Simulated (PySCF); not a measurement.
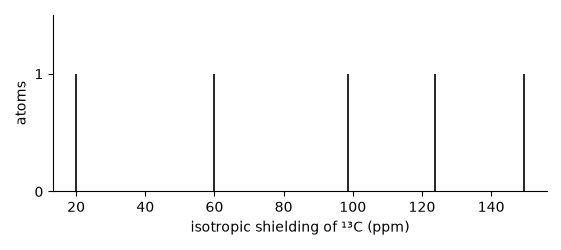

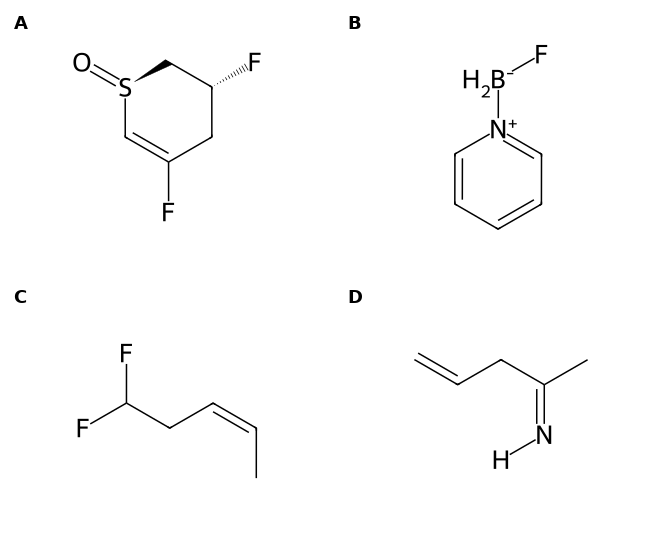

The sticks are computed shieldings of one of the molecules, for one fixed geometry (GFN2-xTB) with near-equal lines merged to their mean. Low shielding means a high chemical shift. Method: GIAO PBE0/pcSseg-1 NMR shielding, non-relativistic, gas phase (PySCF 2.14.0).

Which molecule gives this pattern?

Answer. A, `O=[S@@]1C=C(F)C[C@@H](F)C1`. Its 5 C atoms give lines at 19.8, 59.9, 98.5, 123.7, 149.6 ppm.

Run times: 4 timed runs behind this (PBE0/pcSseg-1 NMR shielding) needed 8 to 21 s of wall time each, on one thread of AMD EPYC 9R45 or Intel Xeon Platinum 8488C. Shared hosts.
